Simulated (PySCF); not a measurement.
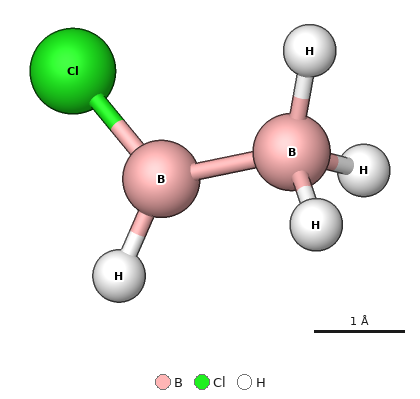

Figure 1. The structure (ball-and-stick view, seen at a tilt). Bond lengths as drawn: B–B 1.66 Å, B–Cl 1.77 Å and B–H 1.20 to 1.24 Å.

# GW calculation of B₂H₄Cl (charge −1)

The run: GW calculation of B₂H₄Cl, charge −1, SMILES [BH3-]BCl. Method and program: G0W0 (SVWN5)/cc-pVDZ, RKS (PySCF 2.14.0).

The geometry comes from this level: GFN2-xTB.

The input (job.py)
```python
# [BH3-]BCl
from pyscf import gto, dft, gw

mol = gto.M(
    atom='''
B       -0.652560       0.420920      -0.048340
B        0.833980      -0.327180       0.003960
Cl       1.421600      -1.344170       1.322400
H       -1.345000      -0.438940      -0.612090
H       -0.679840       1.406970      -0.776110
H       -1.193070       0.683960       1.014550
H        1.614890      -0.401560      -0.904370
''',
    verbose=3,
    spin=0,
    basis='cc-pvdz',
    charge=-1,
    max_memory=1860,
)

calc0 = dft.RKS(mol, xc='svwn')
calc0.grids.level = 5
calc0.conv_tol = 1e-10
calc0.kernel()
if not calc0.converged:
    calc0 = calc0.newton().run(calc0.mo_coeff, calc0.mo_occ)

e_final = calc0.e_tot
print('Final energy', e_final)

nocc = mol.nelec[0]
orbs = list(range(max(0, nocc - 2), min(mol.nao, nocc + 2)))
mygw = gw.GW(calc0, freq_int='ac')
mygw.orbs = orbs
mygw.kernel()
print('orbital   mean field (eV)   quasiparticle (eV)')
for p in orbs:
    print('%4d %12.4f %12.4f' % (p + 1, calc0.mo_energy[p] * 27.211386, mygw.mo_energy[p] * 27.211386))
```

Run as:
```bash
OMP_NUM_THREADS=1 python job.py
```

What the program printed
```
converged SCF energy = -510.248319296073
Final energy -510.24831929607274

WARN: GW QP energies may not be sorted from min to max

orbital   mean field (eV)   quasiparticle (eV)
  15      -0.8970      -4.0724
  16      -0.1567      -2.9577
  17       3.4083       6.5282
  18       7.0274      10.3683
```

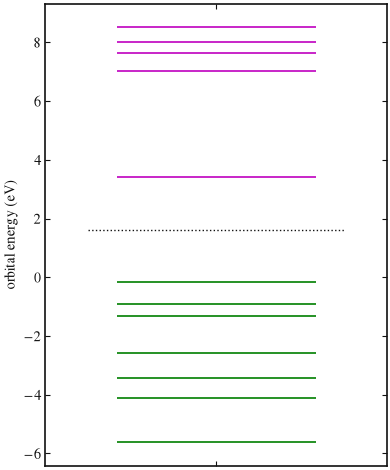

Figure 2. Orbital energies near the frontier; the dotted line parts filled from empty levels, and levels within 0.02 eV of each other stand side by side. Highest filled −0.16 eV, lowest empty 3.41 eV, 3.57 eV apart.

Results in brief

| quantity | value |
| --- | --- |
| outcome | converged |
| total energy | −510.248319 hartree |
| basis functions | 66 |
| HOMO | −0.16 eV |
| LUMO | 3.41 eV |
| hardware | 1 thread of Arm Neoverse V1, 24 GiB of memory available, shared host |
| wall time | 9.3 s |
| peak memory | 0.24 GiB |

Notes

Also noted for this run: dipole of an ion depends on the origin.
